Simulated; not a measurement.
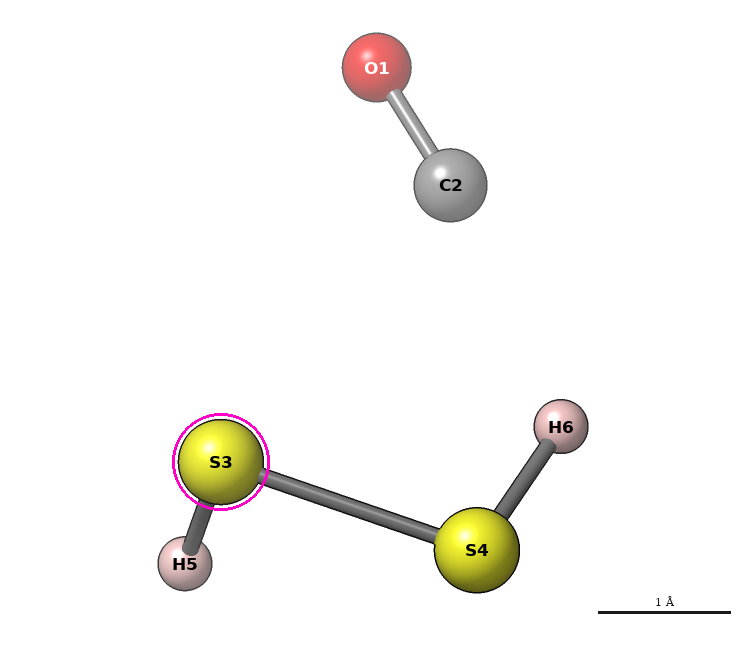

Orthographic view. Distant atoms are faded towards the background colour. The geometry was computed by an optimisation with PBE-D4/def2-SVP. No frequency run is at hand to confirm it as a minimum.

Which atoms are bonded to the circled atom?

Answer. The circled atom is S3; it is bonded to S4, H5.

Which two atoms are farthest apart in space?

Answer. O1 and S4, 4.53 Å.

Of S3 and H5, which is nearer the viewer?

Answer. S3; the bond to H5 points away from the viewer, so it looks shorter than its 1.37 Å.

The run behind this (6 atoms in its input) took 52 s (wall time) on 2 threads of Arm Neoverse V2. The host was shared, so the time is rough. The program was a development build.
